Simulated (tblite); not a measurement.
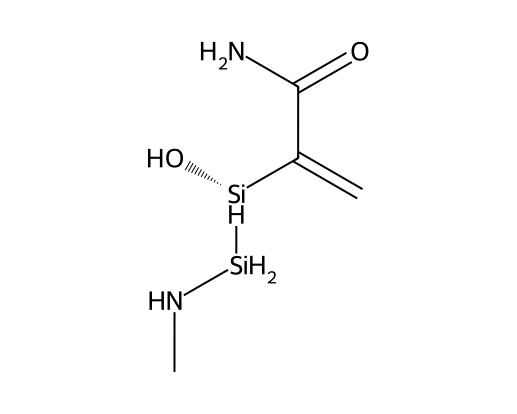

Structural formula above. The geometry was computed by an optimisation with GFN2-xTB. A GFN2-xTB frequency run at this geometry shows a minimum.

What does the molecule look like in three dimensions?

The molecule is C4H12N2O2Si2. As SMILES it reads `C=C(C(N)=O)[Si@@H](O)[SiH2]NC`. It has no ring. Among its groups: amide, alkene, Si–H bond, Si–O bond, Si–N bond. This geometry has C1 symmetry. Coordination, clear cases only: 3 C trigonal planar; 1 N trigonal planar; 2 Si tetrahedral; 1 O bent; 1 C tetrahedral.

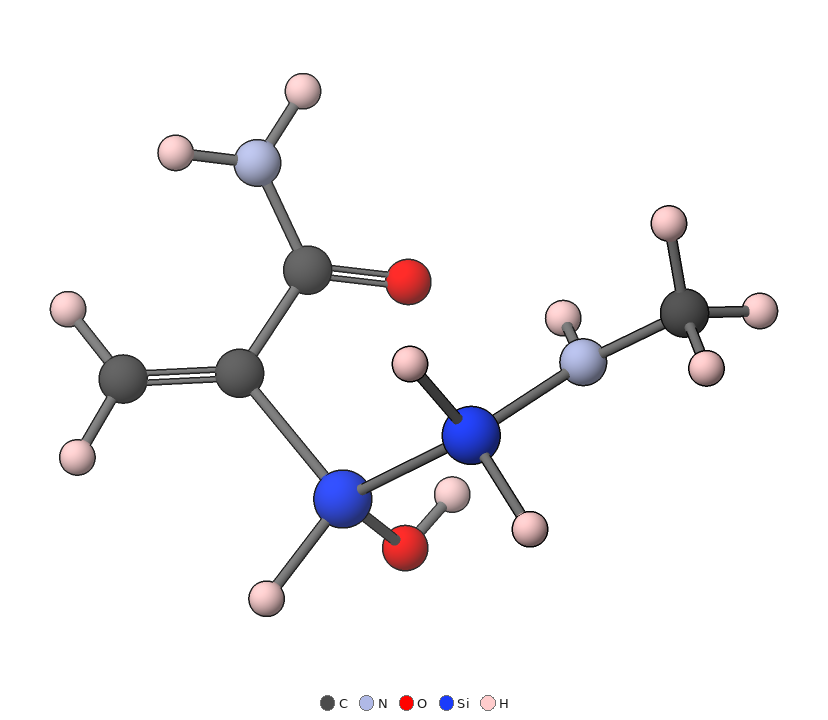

The GFN2-xTB harmonic vibrations run behind this (22 atoms in its input) took 2.2 s (wall time) on one thread of Arm Neoverse N1, with a peak memory of 0.18 GiB. The host was shared with other jobs, which can slow a run.
